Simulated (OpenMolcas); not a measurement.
## Multiconfigurational calculation, with input and output: Mo⁵⁺ complex

- system: Mo⁵⁺ with 6 ligands (O and Cl; tetragonal octahedron, 1.99 Å), neutralised by 6 outer point charges of +0.83 e, whose field is part of the energies.
- method: state-averaged SS-CASPT2, IPEA shift 0.25, sigma2 shift 0.3 hartree, closed shells 4s 4p of the metal and the valence shells of the ligands correlated, active space 1 electron in the shell 4d, basis ANO-RCC-VTZP on the metal and ANO-RCC-VDZP on the ligands, DKH2 scalar Hamiltonian, spin-orbit coupling by RASSI with atomic mean-field integrals (OpenMolcas)

**Input file**
```
&GATEWAY
Coord
7

Mo 0.0 0.0 0.0
O 1.990000 0.000000 0.000000
O 0.000000 1.990000 0.000000
O -1.990000 0.000000 0.000000
O 0.000000 -1.990000 0.000000
Cl 0.000000 0.000000 2.228800
Cl 0.000000 0.000000 -2.228800
Basis=Mo.ANO-RCC-VTZP,Cl.ANO-RCC-VDZP,O.ANO-RCC-VDZP
Group=XYZ
NoMove
AngMom=0.0 0.0 0.0
AMFI
RICD
XField
3 Angstrom 0
5.190000 0.000000 0.000000 0.833333
0.000000 5.190000 0.000000 0.833333
0.000000 0.000000 5.428800 0.833333
&SEWARD
&RASSCF
FileOrb=start.orb
Symmetry=1
Spin=2
nActEl=1 0 0
Inactive=28 28
Ras2=5 0
CIRoot=5 5 1
SDav=5
CIMx=300
Iter=150 100
PrWF=0.3
OrbListing=Nothing
MaxOrb=0
LevShft=1.0
>>> COPY $Project.JobIph JOB001
&RASSI
NrOfJobIphs=1 5
1 2 3 4 5
IphNames
JOB001
EJob
SpinOrbit
DIPRint=1.0
SOCoupling=1000.0
Subsets=2
Property=9
'ANGMOM' 1 'ANGMOM' 2 'ANGMOM' 3 'MLTPL  1' 1 'MLTPL  1' 2 'MLTPL  1' 3
'AMFI' 1 'AMFI' 2 'AMFI' 3
SOProperty=3
'ANGMOM' 1 'ANGMOM' 2 'ANGMOM' 3
>>> COPY JOB001 $Project.JobIph
&CASPT2
Multistate=5 1 2 3 4 5
NoMult
Frozen=15 13
IPEA=0.25
Sig2=0.3
MaxIter=60
WThr=0.0 0.3 0.05
PrWF=0.5
NoMix
```

The file start.orb holds starting orbitals from an earlier step. A driver script formed the levels outside the program, from RASSI's spin-orbit matrix and the CASPT2 energies (for multi-state variants, the effective Hamiltonian), averaged over the components of each term or state. The log and the time are those of the CASPT2 step.

Run as:
```bash
OMP_NUM_THREADS=1 MOLCAS_MEM=2457 MOLCAS_PROJECT=a pymolcas a.inp > a.log  # once for each step of the input, in one work folder
```

**Output (extracts)**
```
--- CASPT2 ---
Orbital specifications:
      -----------------------

      Symmetry species                           1   2
                                                ag  au
      Frozen orbitals                           15  13
      Inactive orbitals                         13  15
      Active orbitals                            5   0
      Secondary orbitals                        49  50
      Deleted orbitals                           0   0
      Number of basis functions                 82  78
Type of calculation                        SS-CASPT2
      Fock operator                              state-specific
      IPEA shift                                 0.25
      Real shift                                 0.00
      Imaginary shift                            0.00
      Sigma^2 regularizer                        0.30
      The input orbitals will be transformed to quasi-canonical
Reference energy:       -5268.3849553205
      E2 (Non-variational):      -1.7977555608
      Shift correction:          -0.0000210002
      E2 (Variational):          -1.7977765610
      Total energy:           -5270.1827318815
      Residual norm:              0.0000008741
      Reference weight:           0.59971
      Contributions to the CASPT2 correlation energy
      Active & Virtual Only:         -0.0000000016
      One Inactive Excited:          -0.0906534400
      Two Inactive Excited:          -1.7071021191
Reference energy:       -5268.3849553203
      E2 (Non-variational):      -1.7977557197
      Shift correction:          -0.0000210019
      E2 (Variational):          -1.7977767217
      Total energy:           -5270.1827320420
      Residual norm:              0.0000008741
      Reference weight:           0.59971
      Contributions to the CASPT2 correlation energy
      Active & Virtual Only:         -0.0000000016
      One Inactive Excited:          -0.0906536074
      Two Inactive Excited:          -1.7071021108
::    CASPT2 Root  1     Total energy:  -5270.18273188
::    CASPT2 Root  2     Total energy:  -5270.18273204
::    CASPT2 Root  3     Total energy:  -5270.14564264
::    CASPT2 Root  4     Total energy:  -5270.12436182
::    CASPT2 Root  5     Total energy:  -5270.00779540
```

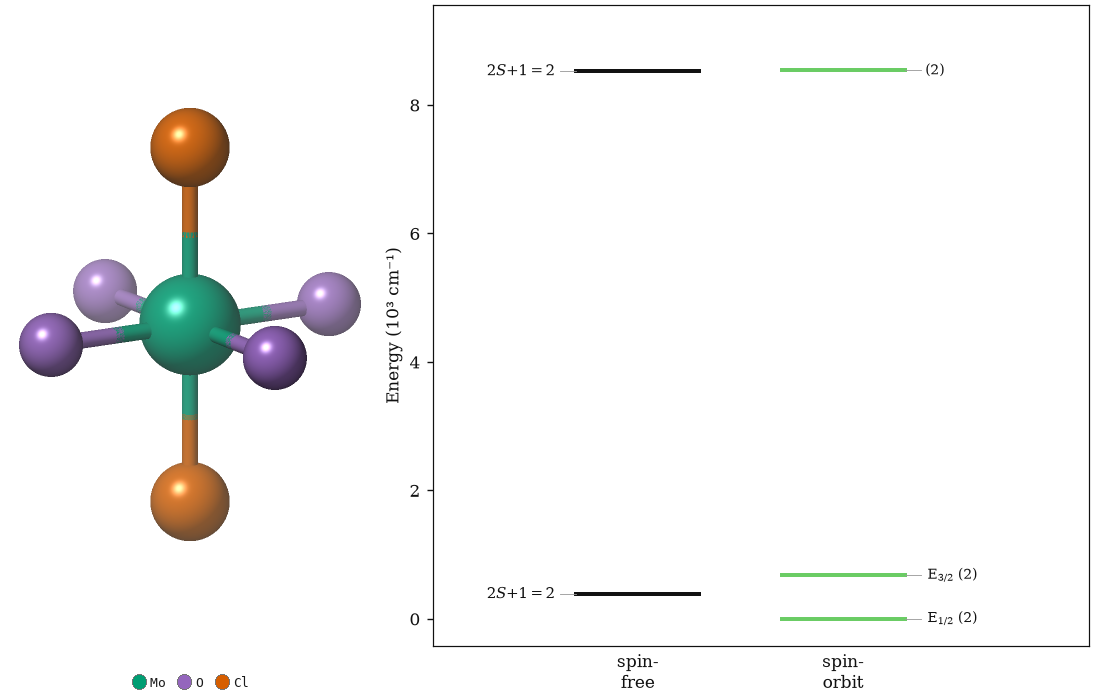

Fig. 1: Mo⁵⁺ (4d) with 6 ligands, O²⁻ with axial Cl⁻, at 1.99 Å (arrangement: tetragonal octahedron, D4h), axial distortion 1.12, neutralised by outer point charges of +0.83 e, and its levels. Labels give the representation in O, Td, D4 or D3 as the site allows (double group for half-integer spin) where it could be assigned and, in brackets, the degeneracy; spin-free states, where drawn, share the zero of the spin-orbit levels. The ground level is E₁/₂, a Kramers doublet, 100 % from states of spin multiplicity 2. Its principal g values are 0.15, 0.15 and 0.44, easy-axis. The next level lies at 674 cm⁻¹ (E₃/₂).

**Results in brief**

| quantity | value |
| --- | --- |
| outcome | converged |
| energy of the lowest spin-free term | −5270.18273 hartree |
| energy of the lowest spin-orbit level | −5270.18446 hartree |
| CASPT2 correlation energy | −1.7978 hartree |
| largest spread among components of a term | 0.0 cm⁻¹ |
| lowest reference weight | 0.589 |
| hardware | 1 thread of Arm Neoverse V1, 24 GiB of memory available, shared host |
| wall time | 21 s |
| peak memory | 0.4 GiB |

**Notes**

To bear in mind: covalent bonds, ligand orbitals missing from the active space; bare point charges leave oxide and sulfide ligands too diffuse, field too small; distances are set from ionic radii, not optimised.
